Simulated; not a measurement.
## Sc on Au(100): change of the work function

Wanted: Δφ(θ) for Sc/Au(100), starting from the hollow site.

Main program and level: unnamed code; plane-wave DFT, PBE, built-in PAW.

**1. The starting structure**

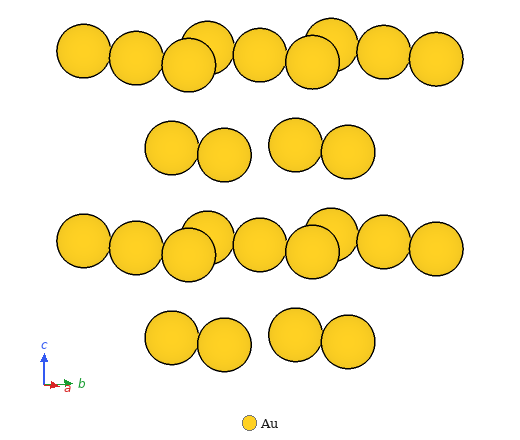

Start, viewed from the side, with the c axis up; gold yellow. 2×2×1 cells are drawn. Some periodic images of atoms are drawn too.

The cell holds 4 atoms: 4 Au. Cell: a = 2.885 Å, b = 2.885 Å, c = 24.120 Å, α = 90.0°, β = 90.0°, γ = 90.0°. Vacuum lies along c.

**2. The clean slab**

The bare slab comes first, as the zero from which every change is counted. The two lowest layers are held at bulk places and the upper ones relax. The dipole correction removes the false field that a one-sided slab makes across the periodic vacuum, so each face gets a flat vacuum level of its own.

Contents of input.yaml:

```yaml
crystal:
  lattice:
    - [2.8849956672, 0.0, 0.0]
    - [0.0, 2.8849956672, 0.0]
    - [0.0, 0.0, 24.12]
  atoms:
    - { symbol: Au, position: [0.5, 0.5, 0.3731343284] }
    - { symbol: Au, position: [0.0, 0.0, 0.4577114428] }
    - { symbol: Au, position: [0.5, 0.5, 0.5422885572] }
    - { symbol: Au, position: [0.0, 0.0, 0.6268656716] }
kpoints:
  mp_grid: { grid: [10, 10, 1] }
hamiltonian:
  xc: pbe
scf:
  occupations: { method: fermi_dirac, width: 0.1 }
  convergence: { dr2_threshold: 1.0e-08 }
efield:
  axis: 3
  dipole_correction: true
  ramp_position: 0.97
  ramp_width: 0.06
relax:
  f_tol: 0.02
  max_steps: 60
  constraints: [{ sites: [0, 1] }]
output:
  write_potential: true
  write_density: true
  volumetric_format: npy
```

The run is started by

```
> dft run input.yaml --threads 4 --pin off --max-ram 12288MiB --backend cpu --events-out ev --progress --plain --runs-dir out
```

Numbers of over 12 decimals in the logs are rounded to 6 here.

Log:

```text
Engine: dft, aarch64-unknown-linux-gnu
Pseudopotentials: kind: paw
Pseudopotential: Au, paw, valence charge 19, recommended cutoff 420 eV (normal), Au.paw
Functional definition: PBE
  parameter kappa = 0.804
  parameter beta = 0.066725
  exchange = pbe_x(kappa = kappa, mu = beta*pi^2/3)
  correlation = pbe_c(beta = beta)
Crystal: 4 atoms, lattice volume = 200.756 Å³
Basis set: ecut = 420 eV, 3901 PW (Γ), exchange–correlation on 40×40×324 points (8 copies of the dense FFT grid, shifted against one another)
Bands: 46, of which v1, the nominal top of the filled ones, is band 38 counted from 1 (37 counted from 0)
Symmetry: 8 space group operations
k-points: 21 of 100
Non-local potential: Au, projectors of the file, l = 0: 3, l = 1: 2, l = 2: 2, l = 3: 1
PAW form: soft (Blöchl's): semilocal exchange-correlation on the pseudo side does not see the compensation charge
PAW one-centre angular grid: Au, 590 points (default); XC on 64 Gauss nodes
Initial density: superposition of atomic densities (neutral atoms: chi_scale 0, normalization atom), corrected by the library's trained network
Initial wavefunctions: pseudopotential atomic-orbital guess
Functional: x = pbe(κ = 0.804, μ = 0.219515), c = pbe(β = 0.066725)
SCF iter   1: F=—  HF=-52596.391833 eV  |F-HF|=—  |Δ(HF+E_count)|=         —  Δρ=3.01e-3  dr2=2.11e-1  ethr=1.77e-3  p=0.000 e·Å  D=2.95e-13 V/Å  ΔV_dip=-0.00 eV  dr2_dipole=3.71e-8  V_vac-E_F(+/−)=4.70/4.70 eV  ⟨swp⟩=8.4  Hψ=4287  notcnv=0  defer=5
efield: sawtooth ramp at fractional position 0.9700 (set: `efield.ramp_position`, or a place that a band, a saddle search or an elastic batch's reference lends), width 0.0600; the density the first Hamiltonian is built on has a dipole p = 0.000 e·Å; the dipole correction subtracts the counter field D = 2.95e-13 V/Å, which shifts the + side's vacuum level by -0.00 eV against the − side's; the planar-averaged density in the ramp window peaks in size at 5.1e-6 e/Å³
preconditioner: auto → LDOS  [metal: Δε(μ)=0.207 eV  Ē_g=8.805 eV  σ=0.100 eV  W_gap=0.47  n_scr=44 (ndim 8)  ℏωp=17.4 eV  f_vac=0.605  D(μ)=1.37/eV (n_scr^D=8)  β→1.0]
SCF iter   2: F=—  HF=-52596.386546 eV  |F-HF|=—  |Δ(HF+E_count)|=   5.29e-3  Δρ=2.09e-3  dr2=3.57e-2  ethr=2.78e-4  p=-0.000 e·Å  D=-1.45e-5 V/Å  ΔV_dip=0.00 eV  dr2_dipole=5.88e-8  V_vac-E_F(+/−)=5.09/5.09 eV  ⟨swp⟩=2.2  Hψ=1577  notcnv=0  defer=32
SCF iter   3: F=—  HF=-52596.382408 eV  |F-HF|=—  |Δ(HF+E_count)|=   4.14e-3  Δρ=5.81e-4  dr2=1.22e-3  ethr=4.69e-5  p=-0.000 e·Å  D=-6.77e-6 V/Å  ΔV_dip=0.00 eV  dr2_dipole=5.94e-9  V_vac-E_F(+/−)=5.01/5.01 eV  ⟨swp⟩=2.0  Hψ=1391  notcnv=0  defer=32
SCF iter   4: F=—  HF=-52596.382339 eV  |F-HF|=—  |Δ(HF+E_count)|=   6.92e-5  Δρ=1.90e-4  dr2=1.25e-4  ethr=1.61e-6  p=-0.000 e·Å  D=-3.69e-6 V/Å  ΔV_dip=0.00 eV  dr2_dipole=1.11e-9  V_vac-E_F(+/−)=5.03/5.03 eV  ⟨swp⟩=3.0  Hψ=1942  notcnv=0  defer=32
SCF iter   5: F=—  HF=-52596.382329 eV  |F-HF|=—  |Δ(HF+E_count)|=   9.88e-6  Δρ=4.07e-5  dr2=4.53e-6  ethr=1.65e-7  p=-0.000 e·Å  D=-1.01e-6 V/Å  ΔV_dip=0.00 eV  dr2_dipole=3.23e-10  V_vac-E_F(+/−)=5.03/5.03 eV  ⟨swp⟩=2.1  Hψ=1444  notcnv=0  defer=32
SCF iter   6: F=—  HF=-52596.382319 eV  |F-HF|=—  |Δ(HF+E_count)|=   1.03e-5  Δρ=1.72e-5  dr2=8.50e-7  ethr=5.96e-9  p=-0.000 e·Å  D=-2.74e-7 V/Å  ΔV_dip=0.00 eV  dr2_dipole=7.27e-11  V_vac-E_F(+/−)=5.04/5.04 eV  ⟨swp⟩=3.2  Hψ=1970  notcnv=0  defer=30
SCF iter   7: F=—  HF=-52596.382319 eV  |F-HF|=—  |Δ(HF+E_count)|=   1.41e-7  Δρ=4.93e-6  dr2=3.68e-8  ethr=1.12e-9  p=-0.000 e·Å  D=-7.11e-9 V/Å  ΔV_dip=0.00 eV  dr2_dipole=9.13e-12  V_vac-E_F(+/−)=5.04/5.04 eV  ⟨swp⟩=2.0  Hψ=1396  notcnv=0  defer=30
SCF iter   8: F=-52596.382319 eV  HF=-52596.382319 eV  |F-HF|=1.82e-8  |Δ(HF+E_count)|=   6.31e-8  Δρ=1.29e-6  dr2=4.11e-9  ethr=1.32e-11  p=0.000 e·Å  D=6.15e-8 V/Å  ΔV_dip=-0.00 eV  dr2_dipole=1.74e-13  V_vac-E_F(+/−)=5.04/5.04 eV  ⟨swp⟩=10.1  Hψ=6765  notcnv=0
SCF 1 converged in 8 iterations: F = -52596.382319 eV  dr2 = 4.11e-9
  greatest PAW one-centre occupation: 1.000 electrons in one spin orbital (limit 2), on the Au atom at site 2 (counted from 0), in its partial waves of l = 0
relax step   1: F+E_penalty+E_count = -52596.38231929 eV  Δ(F+E_penalty+E_count) = +0.000e0 eV  max|allowed force component| = 3.398e-1 eV/Å  Δτ_max = 0.0000 Å  (8 SCF iters, accepted)
Initial density: handed on by an earlier stage of this run
Initial wavefunctions: those handed on with the density
iter 1 solved again at ethr=8.47e-5 eV; its pass at ethr=3.10e-3 eV (dr2=6.44e-2 eV) is discarded
SCF iter   1: F=—  HF=-52596.435965 eV  |F-HF|=—  |Δ(HF+E_count)|=         —  Δρ=5.45e-3  dr2=6.17e-2  ethr=8.47e-5  p=0.000 e·Å  D=2.48e-6 V/Å  ΔV_dip=-0.00 eV  dr2_dipole=3.62e-4  V_vac-E_F(+/−)=5.06/5.06 eV  ⟨swp⟩=1.9  Hψ=4163  notcnv=0  defer=29
efield: sawtooth ramp at fractional position 0.9700 (set: `efield.ramp_position`, or a place that a band, a saddle search or an elastic batch's reference lends), width 0.0600; the density the first Hamiltonian is built on has a dipole p = 0.000 e·Å; the dipole correction subtracts the counter field D = 2.48e-6 V/Å, which shifts the + side's vacuum level by -0.00 eV against the − side's; the planar-averaged density in the ramp window peaks in size at 7.0e-6 e/Å³
preconditioner: auto → LDOS  [metal: Δε(μ)=0.121 eV  Ē_g=8.793 eV  σ=0.100 eV  W_gap=0.29  n_scr=44 (ndim 8)  ℏωp=17.4 eV  f_vac=0.598  D(μ)=1.50/eV (n_scr^D=8)  β→1.0]
SCF iter   2: F=—  HF=-52596.437868 eV  |F-HF|=—  |Δ(HF+E_count)|=   1.90e-3  Δρ=3.97e-3  dr2=8.39e-2  ethr=8.12e-5  p=0.005 e·Å  D=4.64e-3 V/Å  ΔV_dip=-0.11 eV  dr2_dipole=1.00e-2  V_vac-E_F(+/−)=4.93/5.04 eV  ⟨swp⟩=2.1  Hψ=1696  notcnv=0  defer=29
SCF iter   3: F=—  HF=-52596.420283 eV  |F-HF|=—  |Δ(HF+E_count)|=   1.76e-2  Δρ=7.29e-4  dr2=2.04e-3  ethr=8.12e-5  p=-0.001 e·Å  D=-8.39e-4 V/Å  ΔV_dip=0.02 eV  dr2_dipole=3.80e-4  V_vac-E_F(+/−)=5.07/5.05 eV  ⟨swp⟩=2.0  Hψ=1587  notcnv=0  defer=29
SCF iter   4: F=—  HF=-52596.420175 eV  |F-HF|=—  |Δ(HF+E_count)|=   1.08e-4  Δρ=3.54e-4  dr2=5.55e-4  ethr=2.68e-6  p=-0.001 e·Å  D=-9.16e-4 V/Å  ΔV_dip=0.02 eV  dr2_dipole=7.86e-5  V_vac-E_F(+/−)=5.07/5.05 eV  ⟨swp⟩=2.4  Hψ=1633  notcnv=0  defer=29
SCF iter   5: F=—  HF=-52596.420064 eV  |F-HF|=—  |Δ(HF+E_count)|=   1.11e-4  Δρ=5.56e-5  dr2=1.68e-5  ethr=7.30e-7  p=-0.002 e·Å  D=-1.71e-3 V/Å  ΔV_dip=0.04 eV  dr2_dipole=2.58e-6  V_vac-E_F(+/−)=5.09/5.05 eV  ⟨swp⟩=2.0  Hψ=1445  notcnv=0  defer=29
SCF iter   6: F=—  HF=-52596.420032 eV  |F-HF|=—  |Δ(HF+E_count)|=   3.12e-5  Δρ=2.10e-5  dr2=1.29e-6  ethr=2.22e-8  p=-0.002 e·Å  D=-1.76e-3 V/Å  ΔV_dip=0.04 eV  dr2_dipole=3.39e-7  V_vac-E_F(+/−)=5.09/5.05 eV  ⟨swp⟩=3.1  Hψ=1714  notcnv=0  defer=29
SCF iter   7: F=—  HF=-52596.420033 eV  |F-HF|=—  |Δ(HF+E_count)|=   1.18e-6  Δρ=4.88e-6  dr2=3.69e-8  ethr=1.70e-9  p=-0.002 e·Å  D=-1.81e-3 V/Å  ΔV_dip=0.04 eV  dr2_dipole=2.46e-9  V_vac-E_F(+/−)=5.09/5.05 eV  ⟨swp⟩=2.0  Hψ=1400  notcnv=0  defer=32
SCF iter   8: F=-52596.420034 eV  HF=-52596.420034 eV  |F-HF|=9.87e-9  |Δ(HF+E_count)|=   8.70e-8  Δρ=1.41e-6  dr2=3.66e-9  ethr=1.32e-11  p=-0.002 e·Å  D=-1.82e-3 V/Å  ΔV_dip=0.04 eV  dr2_dipole=6.98e-11  V_vac-E_F(+/−)=5.09/5.05 eV  ⟨swp⟩=10.4  Hψ=6848  notcnv=0
SCF 2 converged in 8 iterations: F = -52596.420034 eV  dr2 = 3.66e-9
relax step   2: F+E_penalty+E_count = -52596.42003359 eV  Δ(F+E_penalty+E_count) = -3.771e-2 eV  max|allowed force component| = 3.102e-2 eV/Å  Δτ_max = 0.1954 Å  (8 SCF iters, accepted)
SCF iter   1: F=—  HF=-52596.420140 eV  |F-HF|=—  |Δ(HF+E_count)|=         —  Δρ=1.43e-4  dr2=6.86e-5  ethr=5.75e-7  p=-0.002 e·Å  D=-1.82e-3 V/Å  ΔV_dip=0.04 eV  dr2_dipole=9.22e-6  V_vac-E_F(+/−)=5.09/5.05 eV  ⟨swp⟩=3.0  Hψ=2210  notcnv=0  defer=30
efield: sawtooth ramp at fractional position 0.9700 (set: `efield.ramp_position`, or a place that a band, a saddle search or an elastic batch's reference lends), width 0.0600; the density the first Hamiltonian is built on has a dipole p = -0.002 e·Å; the dipole correction subtracts the counter field D = -1.82e-3 V/Å, which shifts the + side's vacuum level by +0.04 eV against the − side's; the planar-averaged density in the ramp window peaks in size at 6.2e-6 e/Å³
preconditioner: auto → LDOS  [metal: Δε(μ)=0.120 eV  Ē_g=8.793 eV  σ=0.100 eV  W_gap=0.29  n_scr=44 (ndim 8)  ℏωp=17.4 eV  f_vac=0.598  D(μ)=1.50/eV (n_scr^D=8)  β→1.0]
SCF iter   2: F=—  HF=-52596.420123 eV  |F-HF|=—  |Δ(HF+E_count)|=   1.72e-5  Δρ=9.97e-5  dr2=4.65e-5  ethr=9.03e-8  p=-0.002 e·Å  D=-1.98e-3 V/Å  ΔV_dip=0.05 eV  dr2_dipole=4.55e-6  V_vac-E_F(+/−)=5.09/5.05 eV  ⟨swp⟩=2.1  Hψ=1776  notcnv=0  defer=30
SCF iter   3: F=—  HF=-52596.420117 eV  |F-HF|=—  |Δ(HF+E_count)|=   6.23e-6  Δρ=2.15e-5  dr2=9.19e-7  ethr=6.12e-8  p=-0.002 e·Å  D=-1.88e-3 V/Å  ΔV_dip=0.05 eV  dr2_dipole=2.64e-9  V_vac-E_F(+/−)=5.09/5.05 eV  ⟨swp⟩=2.0  Hψ=1396  notcnv=0  defer=30
SCF iter   4: F=—  HF=-52596.420109 eV  |F-HF|=—  |Δ(HF+E_count)|=   7.56e-6  Δρ=5.58e-6  dr2=6.64e-8  ethr=1.21e-9  p=-0.002 e·Å  D=-1.89e-3 V/Å  ΔV_dip=0.05 eV  dr2_dipole=4.02e-10  V_vac-E_F(+/−)=5.09/5.05 eV  ⟨swp⟩=3.0  Hψ=1851  notcnv=0  defer=30
SCF iter   5: F=-52596.420109 eV  HF=-52596.420109 eV  |F-HF|=7.28e-12  |Δ(HF+E_count)|=   1.31e-8  Δρ=1.37e-6  dr2=6.29e-9  ethr=1.32e-11  p=-0.002 e·Å  D=-1.88e-3 V/Å  ΔV_dip=0.05 eV  dr2_dipole=5.85e-10  V_vac-E_F(+/−)=5.09/5.05 eV  ⟨swp⟩=10.0  Hψ=6687  notcnv=0
SCF 3 converged in 5 iterations: F = -52596.420109 eV  dr2 = 6.29e-9
relax step   3: F+E_penalty+E_count = -52596.42010929 eV  Δ(F+E_penalty+E_count) = -7.570e-5 eV  max|allowed force component| = 4.180e-3 eV/Å  Δτ_max = 0.0054 Å  (5 SCF iters, accepted)
NSCF: frozen V_eff on 21 k-points
the band table was solved once a step of the walk had ended and its energy, with any forces and stress, was formed, with the checks that follow a solve (5338 applications of the Hamiltonian). They found nothing against the state; the energy, forces and stress were not computed again (output.eigenvalues in the input reference)
WARN: The output density's exchange-correlation potential varies sharply where the density is thin. Do not read a vacuum level from v_tot or v_xc, or from such a field of the output density. On a cell that repeats whose density bears no net charge and no dipole along the vacuum's axis use v_es (v_loc + v_h of the components); under efield.dipole_correction with no amplitude use v_es + v_field, which holds any externa [...]
SCF converged after 5 iterations
Free energy (F): -52596.420109 eV
Harris-Foulkes:  -52596.420109 eV  (|F-HF|=7.28e-12)
Internal energy: -52596.372692 eV  (E = F + TS)
E sigma→0 (E₀):  -52596.396400 eV
Entropy (-TS):   -0.047418 eV (-11.854 meV/atom)
Fermi energy:    3.627991 eV
Dipole field:    D = -0.001852 V/Å  (p = -0.002054 e·Å, saw-weighted, corrected)
Work function:   Φ+ = 5.0905 eV   Φ− = 5.0459 eV
Levels:          The Fermi level and band energies are counted from a zero that moves with the ramp; work functions are not
--- Per-component energies (eV) ---
  E_band       = -2092.574933
  E_kinetic    = 2416.931505
  E_local      = -116227.909953  (includes V_loc(G=0)·N_el)
  E_nonlocal   = 297.917602
  E_hartree    = 56982.722230
  E_xc         = -909.295827
  E_vxc        = -1097.002378  (∫ρ·V_xc dr)
  E_paw        = -38827.751313  (= ΣΔE_a)
  E_vpaw       = -1447.957865  (= ΣTr[D̂ρ^β])
  E_aug_tail   = 0.005771  (compensation charges beyond the density's cutoff)
  E_efield     = 0.000002  (sawtooth field / dipole correction)
  E_vefield    = 0.010616  (∫n·V_field dr)
  E_ewald      = 43671.007291
  E_smearing   = -0.047418  (= −TS)
  E_closure    = -0.000000  (closes the sum)
  Σ components = -52596.420109   (vs F -52596.420109, Δ=0.00e0)
--- Forces (eV/Å), atoms counted from 1 ---
  atom   1  Au    -0.00000000     0.00000000    -0.33440998
  atom   2  Au     0.00000000     0.00000000     0.33592109
  atom   3  Au    -0.00000000    -0.00000000    -0.00418005
  atom   4  Au     0.00000000     0.00000000     0.00270843
  max |Σ_I F_I| component: 3.95e-5 eV/Å
--- Band table (eV; the first three rows and the last of 21) ---
  k-point 0: bands = [... 34 lower, 1.2703, 1.6682, 1.7591, 1.8259, 1.8259, 3.0709, 4.8215, 8.4417, ... 4 higher]
  k-point 1: bands = [... 34 lower, 1.4471, 1.5201, 1.6488, 1.6665, 1.8696, 3.4763, 5.3920, 8.5893, ... 4 higher]
  k-point 2: bands = [... 34 lower, 1.2997, 1.3405, 1.6430, 1.8266, 2.0000, 4.3013, 6.6246, 8.9317, ... 4 higher]
  k-point 20: bands = [... 34 lower, 2.4603, 2.5465, 5.9560, 5.9560, 8.1511, 8.1511, 8.8238, 8.8336, ... 4 higher]
--- Relaxed structure (3 steps of the walk, 3 accepted, 0 SCFs on fresh bases) ---
  F+E_penalty+E_count = -52596.42010929 eV   max|allowed force component| = 4.180e-3 eV/Å
  atoms:
    - { symbol: Au, position: [0.5, 0.5, 0.373134] }
    - { symbol: Au, position: [0.0, 0.0, 0.457711] }
    - { symbol: Au, position: [0.5, 0.5, 0.546806] }
    - { symbol: Au, position: [1.2975456701632398e-17, 0, 0.634854] }
```

Run time: 14 s. Hardware: 4 threads of Arm Neoverse V1, shared host; peak memory 0.6 GiB.

Relaxation path:

```
step  energy less that of the first step (eV)  largest force component (eV/Å)
   1                                   0.0000                          0.3398
   2                                  -0.0377                          0.0310
   3                                  -0.0378                          0.0042
```

Forces are held to the 8 operations that the run works with; a distortion that breaks them can't arise in this run.

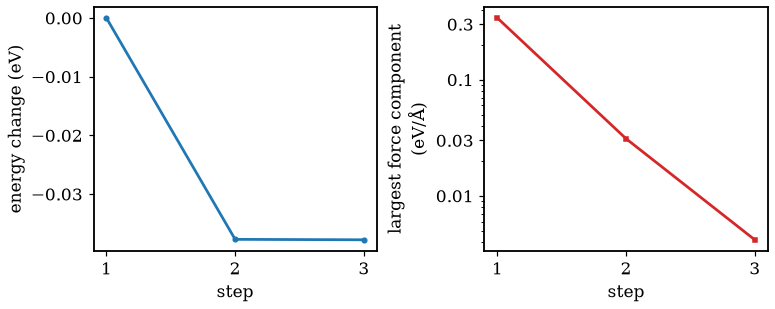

Energy and largest force along the relaxation.

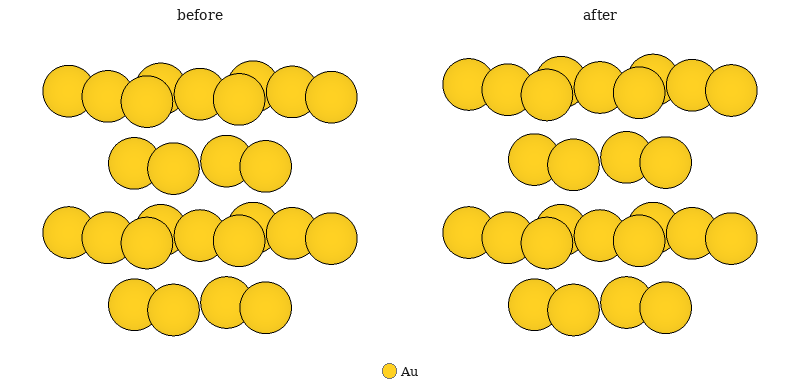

The structure before and after the relaxation, drawn at the same scale.

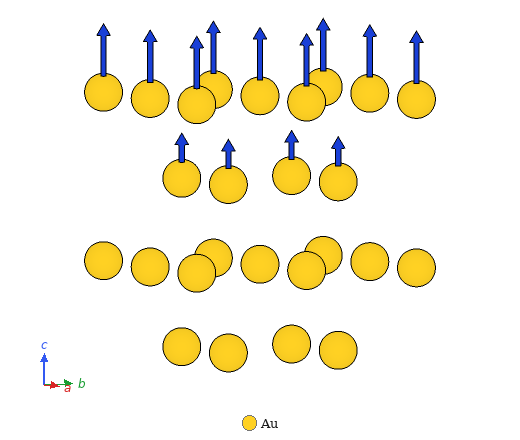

Displacements in the relaxation, exaggerated; the longest in the cell stands for 0.19 Å. 2×2×1 cells are drawn. Some periodic images of atoms are drawn too.

The atoms that moved most (Å):

```
atom     dx     dy     dz  length
 Au4  0.000  0.000  0.193   0.193
 Au3  0.000  0.000  0.109   0.109
```

The relaxed structure:

```cif
data_structure
_symmetry_space_group_name_H-M 'P 1'
_symmetry_Int_Tables_number 1
_cell_length_a 2.8850
_cell_length_b 2.8850
_cell_length_c 24.1200
_cell_angle_alpha 90.000
_cell_angle_beta 90.000
_cell_angle_gamma 90.000
_cell_volume 200.76
loop_
_atom_site_label
_atom_site_type_symbol
_atom_site_fract_x
_atom_site_fract_y
_atom_site_fract_z
_atom_site_occupancy
Au1 Au 0.50000 0.50000 0.37313 1
Au2 Au 0.00000 0.00000 0.45771 1
Au3 Au 0.50000 0.50000 0.54681 1
Au4 Au 0.00000 0.00000 0.63485 1
```

Numbers from this step:

```
energy at zero smearing        : -52596.3964 eV
work function, upper face      : 5.091 eV
work function, lower face      : 5.046 eV
dipole along the normal        : -0.002054 e·Å
step between the vacuum levels : 0.04467 eV
```

Running mean over 2.04 Å of the planar mean; the ramp of the sawtooth is left out. Table of electron's electrostatic potential energy less the Fermi level by z:

```
z (Å)  electron's electrostatic potential energy less the Fermi level (eV)
    3                                                                 5.05
    4                                                                 5.05
    5                                                                 5.04
    6                                                                 5.00
    7                                                                 4.39
    8                                                                -2.01
    9                                                                -8.01
   10                                                                -8.56
   11                                                                -8.60
   12                                                                -7.75
   13                                                                -8.38
   14                                                                -7.86
   15                                                                -7.95
   16                                                                -4.69
   17                                                                 3.41
   18                                                                 5.00
   19                                                                 5.08
   20                                                                 5.09
   21                                                                 5.09
```

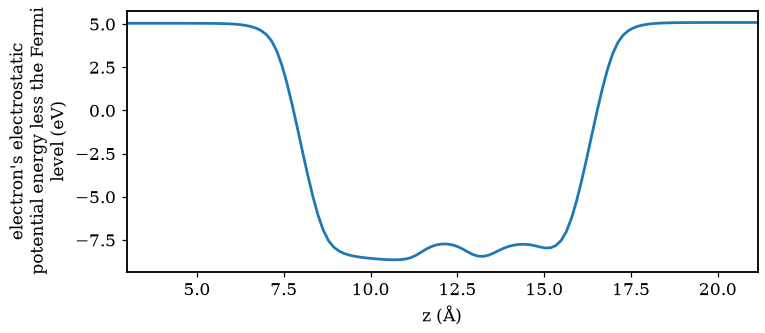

Electron's electrostatic potential energy less the Fermi level, plotted against z.

The relaxation took 3 steps and lowered the energy by 0.038 eV; the largest force on the free atoms ends at 0.0042 eV/Å.

The work function of the upper face is 5.09 eV.

(Part 1 of 7 ends here.)

[Logs are printed without paths, hosts, clocks, repeated set-up lines and the standing remarks that a program may print on its own settings, such as how far it seeks lower states.]

[Hosts, paths, dates, database ids (printed as entryN), source tags and the programs' standing remarks are cut or masked in the printed files.]

[Maps of the electrostatic potential energy from the program leave out the sawtooth potential of an applied field or a dipole correction, so their vacuum need not be flat; planar profiles and work functions include it.]
